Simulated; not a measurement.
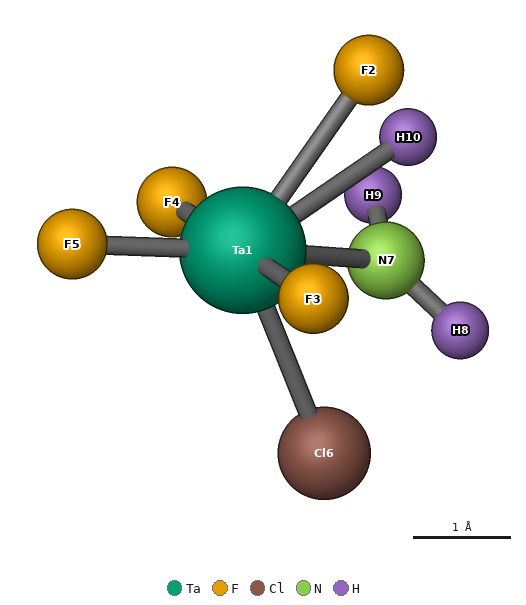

Figure 1. The input geometry (ball-and-stick view, seen at a tilt; atoms are numbered from 1 in the order of the input). Sticks mark near contacts. Bond lengths as drawn: Cl–Ta 2.47 Å, F–Ta 1.93 to 2.28 Å, H–N 1.06 Å, H–Ta 2.37 Å and N–Ta 2.46 Å.

Geometry relaxation of TaNH₃ClF₄ (part 1 of 2)

- system: TaNH₃ClF₄
- method: RKS PBE0/def2-SVP

The input holds or restrains some coordinates. It belongs to a series of runs on one base structure; here: pulled along the bonds that form and break, towards end B. Figures and captions count atoms from 1; the log counts them from 0 in places.

Input:
```yaml
crystal:
  periodic: [false, false, false]
  atoms:
    - { symbol: Ta, position_ang: [0.0, 0.0, 0.0] }
    - { symbol: F, position_ang: [2.28, 0.0, 0.0] }
    - { symbol: F, position_ang: [0.0, 0.0, 1.93] }
    - { symbol: F, position_ang: [0.0, 0.0, -1.93] }
    - { symbol: F, position_ang: [-0.965, 1.6714, 0.0] }
    - { symbol: Cl, position_ang: [-1.235, -2.139, 0.0] }
    - { symbol: "N", position_ang: [0.7757, -2.0318, -1.1497] }
    - { symbol: H, position_ang: [0.6234, -2.9825, -0.7064] }
    - { symbol: H, position_ang: [1.2623, -1.9565, -2.0884] }
    - { symbol: H, position_ang: [1.9521, -1.1656, -0.6596] }
basis:
  gaussian: { orbitals: def2-SVP }
hamiltonian:
  xc: pbe0
relax:
  f_tol: 0.15
  max_steps: 25
  restrain:
    - { distance: [0, 6], at: 2.16, k: 30.0 }
    - { distance: [9, 1], at: 0.92, k: 30.0 }
    - { distance: [0, 1], at: 3.13, k: 30.0 }
    - { distance: [9, 6], at: 2.26, k: 30.0 }
output:
  orbitals: {}
```

Run on 4 threads of Arm Neoverse V1, 24 GiB of memory available, shared host.

Run as:
```bash
dft run input.yaml --threads 4 --pin off --max-ram 5120MiB --backend cpu --events-out ev --progress --plain --runs-dir out
```

Output:
```
The last accepted step is kept in [file] (removed where the run ends without a failure and the disk answers)
Engine: dft, aarch64-unknown-linux-gnu
Functional definition: PBE0
  parameter a = 0.25
  parameter kappa = 0.804
  parameter beta = 0.06672455060314922
  exchange = (1 - a)*pbe_x(kappa = kappa, mu = beta*pi^2/3) + a*exact_x
  correlation = pbe_c(beta = beta)
1404 factors; integrals over basis functions are off by at most 3.3e-4 eV
mean field evaluation 1: about -26440.3296 eV, gradient 8.4e1 eV
mean field evaluation 2: about -26223.6771 eV, gradient 3.0e2 eV
mean field evaluation 4: about -26453.2434 eV, gradient 2.7e1 eV
mean field evaluation 8: about -26454.7380 eV, gradient 4.3e-1 eV
mean field evaluation 16: about -26454.8339 eV, gradient 1.4e-3 eV
mean field -26454.83385076 eV, -972.1972122852 hartree, gradient 5.8e-5 eV, S^2 0.000000; 0 other end points of the search recorded, 0 dependent functions left out
the calculation of the forces begins
reference -26454.83390016 eV, -972.1972141006 hartree; 38, 38 occupied and 97, 97 virtual orbitals, 1404 factors
relax step   1: F+E_penalty+E_count = -26454.83385076 eV  Δ(F+E_penalty+E_count) = +0.000e0 eV  max|allowed force component| = 5.965e0 eV/Å  E_restraint = 23.10208408 eV  max|allowed force component, restraints' pulls added| = 2.187e1 eV/Å  Δτ_max = 0.0000 Å  (34 SCF iters, accepted)
  distance Ta 0 - N 6 = 2.4600 Å
  distance H 9 - F 1 = 1.3788 Å
  distance Ta 0 - F 1 = 2.2800 Å
  distance H 9 - N 6 = 1.5409 Å
these checks for a lower state are left out or cut short: starts, cluster_reference, orbital_swaps, neighbouring_geometries, increment
1404 factors; integrals over basis functions are off by at most 4.4e-4 eV
mean field -26454.69337867 eV, -972.1920500309 hartree, gradient 3.7e-5 eV, S^2 0.000000; 0 other end points of the search recorded, 0 dependent functions left out
[... from here on the field's lines of each further geometry are left out, up to the last ...]
relax step   2: F+E_penalty+E_count = -26454.69337867 eV  Δ(F+E_penalty+E_count) = +1.405e-1 eV  max|allowed force component| = 4.532e0 eV/Å  E_restraint = 9.85379209 eV  max|allowed force component, restraints' pulls added| = 1.551e1 eV/Å  Δτ_max = 0.1904 Å  (43 SCF iters, accepted)
relax step   3: F+E_penalty+E_count = -26455.22855822 eV  Δ(F+E_penalty+E_count) = -5.352e-1 eV  max|allowed force component| = 4.259e0 eV/Å  E_restraint = 2.79487607 eV  max|allowed force component, restraints' pulls added| = 8.010e0 eV/Å  Δτ_max = 0.1948 Å  (42 SCF iters, accepted)
relax step   4: F+E_penalty+E_count = -26456.40541190 eV  Δ(F+E_penalty+E_count) = -1.177e0 eV  max|allowed force component| = 3.054e0 eV/Å  E_restraint = 0.30963241 eV  max|allowed force component, restraints' pulls added| = 3.857e0 eV/Å  Δτ_max = 0.1951 Å  (41 SCF iters, accepted)
relax step   5: F+E_penalty+E_count = -26457.47029534 eV  Δ(F+E_penalty+E_count) = -1.065e0 eV  max|allowed force component| = 1.542e0 eV/Å  E_restraint = 0.06096602 eV  max|allowed force component, restraints' pulls added| = 1.542e0 eV/Å  Δτ_max = 0.1948 Å  (39 SCF iters, accepted)
relax step   6: F+E_penalty+E_count = -26458.06712646 eV  Δ(F+E_penalty+E_count) = -5.968e-1 eV  max|allowed force component| = 1.435e0 eV/Å  E_restraint = 0.05482526 eV  max|allowed force component, restraints' pulls added| = 7.951e-1 eV/Å  Δτ_max = 0.1949 Å  (39 SCF iters, accepted)
relax step   7: F+E_penalty+E_count = -26458.42754512 eV  Δ(F+E_penalty+E_count) = -3.604e-1 eV  max|allowed force component| = 1.369e0 eV/Å  E_restraint = 0.06078698 eV  max|allowed force component, restraints' pulls added| = 5.699e-1 eV/Å  Δτ_max = 0.1921 Å  (38 SCF iters, accepted)
relax step   8: F+E_penalty+E_count = -26458.61960107 eV  Δ(F+E_penalty+E_count) = -1.921e-1 eV  max|allowed force component| = 1.321e0 eV/Å  E_restraint = 0.05597927 eV  max|allowed force component, restraints' pulls added| = 2.947e-1 eV/Å  Δτ_max = 0.1953 Å  (33 SCF iters, accepted)
relax step   9: F+E_penalty+E_count = -26458.70084628 eV  Δ(F+E_penalty+E_count) = -8.125e-2 eV  max|allowed force component| = 1.289e0 eV/Å  E_restraint = 0.05113885 eV  max|allowed force component, restraints' pulls added| = 1.522e-1 eV/Å  Δτ_max = 0.1993 Å  (38 SCF iters, accepted)
relax step  10: F+E_penalty+E_count = -26458.76439607 eV  Δ(F+E_penalty+E_count) = -6.355e-2 eV  max|allowed force component| = 1.228e0 eV/Å  E_restraint = 0.04648976 eV  max|allowed force component, restraints' pulls added| = 3.282e-1 eV/Å  Δτ_max = 0.1995 Å  (38 SCF iters, accepted)
relax step  11: F+E_penalty+E_count = -26458.81296124 eV  Δ(F+E_penalty+E_count) = -4.857e-2 eV  max|allowed force component| = 1.095e0 eV/Å  E_restraint = 0.04675505 eV  max|allowed force component, restraints' pulls added| = 8.778e-1 eV/Å  Δτ_max = 0.1955 Å  (38 SCF iters, accepted)
relax step  12: F+E_penalty+E_count = -26458.89697599 eV  Δ(F+E_penalty+E_count) = -8.401e-2 eV  max|allowed force component| = 1.317e0 eV/Å  E_restraint = 0.05048340 eV  max|allowed force component, restraints' pulls added| = 4.718e-1 eV/Å  Δτ_max = 0.1998 Å  (38 SCF iters, accepted)
relax step  13: F+E_penalty+E_count = -26458.95559027 eV  Δ(F+E_penalty+E_count) = -5.861e-2 eV  max|allowed force component| = 1.432e0 eV/Å  E_restraint = 0.06114240 eV  max|allowed force component, restraints' pulls added| = 1.540e-1 eV/Å  Δτ_max = 0.2000 Å  (37 SCF iters, accepted)
the calculation of the forces begins
reference -26458.97777745 eV, -972.3494987819 hartree; 38, 38 occupied and 97, 97 virtual orbitals, 1404 factors
relax step  14: F+E_penalty+E_count = -26458.97772703 eV  Δ(F+E_penalty+E_count) = -2.214e-2 eV  max|allowed force component| = 1.585e0 eV/Å  E_restraint = 0.06773452 eV  max|allowed force component, restraints' pulls added| = 3.605e-2 eV/Å  Δτ_max = 0.1456 Å  (32 SCF iters, accepted)
  distance Ta 0 - N 6 = 2.0940 Å
  distance H 9 - F 1 = 0.9267 Å
  distance Ta 0 - F 1 = 3.1226 Å
  distance H 9 - N 6 = 2.2525 Å
1404 factors; integrals over basis functions are off by at most 1.1e-3 eV
mean field evaluation 128: about -26457.5030 eV, gradient 2.6e1 eV
```

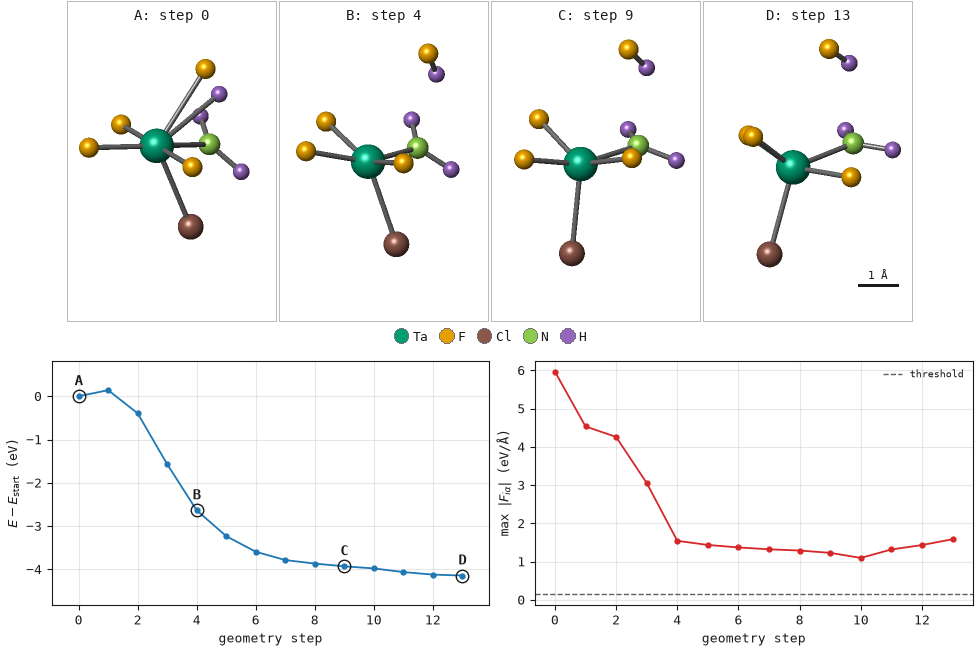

Figure 2. Frames of the restrained relaxation (ball-and-stick view, seen at a tilt) above the curves, on which the letters mark them (the first geometry is step 0 here and step 1 in the log).

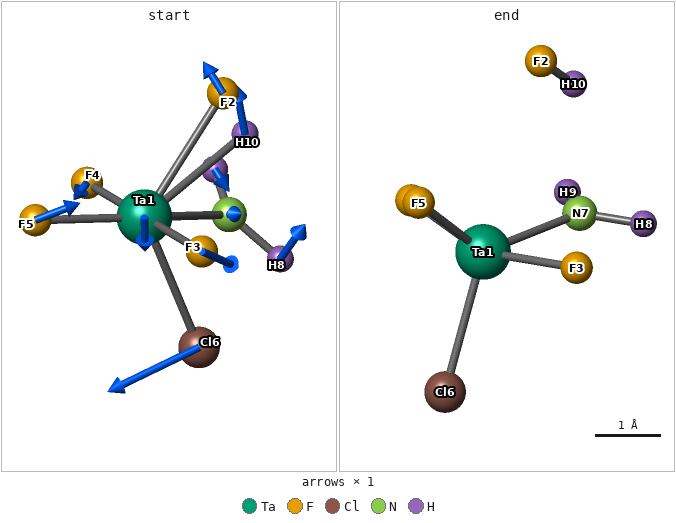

Figure 3. Before (left) and after (right) the restrained relaxation, at one scale (ball-and-stick view, seen at a tilt). The blue arrows give the displacements, at true length. Over 13 geometry steps the energy falls by 4.144 eV. The largest force component goes from 6 to 1.6 eV/Å. The atom that moves furthest after the best rigid fit is Cl6 (1.62 Å). By element the largest moves are Cl 1.62 Å, F 1.14 Å, H 0.89 Å, Ta 0.73 Å, N 0.33 Å. Among the contacts that change: Ta1–F2 2.280 → 3.123 Å, Ta1–H10 2.367 → 2.981 Å, F2–H10 1.379 → 0.927 Å, Ta1–N7 2.460 → 2.094 Å. New bonds form: F2–H10 (1.38 → 0.93 Å). Bonds break: Ta1–F2 (2.28 → 3.12 Å). Among the angles that change: Cl6–Ta1–N7 56.1° → 112.0°, F3–Ta1–N7 117.9° → 82.7°, F4–Ta1–N7 62.1° → 82.6°. (Atoms are counted from 1 in the order of the input.)

```
mean field -26458.97772703 eV, -972.3494969291 hartree, gradient 2.2e-5 eV, S^2 0.000000; 1 other end points of the search recorded, 0 dependent functions left out
the calculation of the forces begins
reference -26458.97777745 eV, -972.3494987819 hartree; 38, 38 occupied and 97, 97 virtual orbitals, 1404 factors
Total energy: -26458.97777745 eV, -972.3494987819 hartree
Atom 0 at    -0.443719    -0.526033    -0.244790 Å, force     1.453992    -1.359697    -0.615355 eV/Å
Atom 1 at     2.534494     0.411488    -0.286642 Å, force    -0.197444     0.120831     0.059042 eV/Å
Atom 2 at     0.102885    -1.103355     1.456148 Å, force    -0.012188     0.002529    -0.018000 eV/Å
Atom 3 at    -0.337351     0.007130    -2.042204 Å, force    -0.005604    -0.006268     0.021690 eV/Å
Atom 4 at    -0.363159     1.254960     0.307640 Å, force     0.022214     0.011061     0.002926 eV/Å
Atom 5 at    -2.591513    -1.282701    -0.211951 Å, force     0.018897    -0.006435    -0.007826 eV/Å
Atom 6 at     0.896783    -2.001967    -0.884633 Å, force    -1.080379     1.584566     0.648119 eV/Å
Atom 7 at     1.286104    -2.706052    -0.263400 Å, force    -0.015692    -0.007271     0.002987 eV/Å
Atom 8 at     1.090314    -2.186430    -1.865315 Å, force    -0.017840    -0.008289    -0.001871 eV/Å
Atom 9 at     2.518661    -0.471039    -0.568954 Å, force    -0.165956    -0.331028    -0.091712 eV/Å
Dipole moment:     0.085994    -0.673119    -0.225818 e Å
```

Trajectory as extended XYZ (Å, eV, eV/Å), 14 frames, from step=1 to step=14:
```
10
Properties=species:S:1:pos:R:3:forces:R:3 step=1 energy=-26454.83385
Ta    0.0000    0.0000    0.0000    0.7938  -3.3175  -1.4273
F     2.2800    0.0000    0.0000   -3.3357  -0.4979  -0.4685
F     0.0000    0.0000    1.9300    0.3201   0.0020  -1.7226
F     0.0000    0.0000   -1.9300   -0.4734   2.1436   1.0229
F    -0.9650    1.6714    0.0000    1.0387  -1.8948  -0.1840
Cl   -1.2350   -2.1390    0.0000   -2.6285   2.3910   2.1730
N     0.7757   -2.0318   -1.1497    5.9654   2.3830   0.8157
H     0.6234   -2.9825   -0.7064    1.2289   1.3439  -1.0321
H     1.2623   -1.9565   -2.0884   -1.1489  -0.6244   0.9509
H     1.9521   -1.1656   -0.6596   -1.7604  -1.9291  -0.1279
10
Properties=species:S:1:pos:R:3:forces:R:3 step=2 energy=-26454.69338
Ta   -0.1481   -0.1015   -0.0403    1.5010  -2.9934  -0.7242
F     2.4257   -0.0581   -0.0350   -2.7741  -2.1851  -1.3539
F     0.0008   -0.0031    1.9016    0.3534  -0.1384  -2.0516
F    -0.0107    0.0266   -1.9306   -0.4449   2.1611   0.3705
F    -0.9552    1.6475   -0.0033    0.4854  -1.7148  -0.2879
Cl   -1.2794   -2.1187    0.0292   -3.3536   1.4807   2.1848
N     0.7063   -2.0209   -1.1586    4.5323   1.5645   0.5872
H     0.6352   -2.9699   -0.7142    0.7706   1.0933  -0.9803
H     1.2443   -1.9615   -2.0742   -0.9658  -0.3307   1.2505
H     2.0746   -1.0444   -0.5786   -0.1042   1.0628   1.0050
```

The PBE0/def2-SVP relaxation behind this (10 atoms in its input) took 50 s of wall time on 4 threads of Arm Neoverse V1. The machine was shared, so the time is rough. The program was a development build.
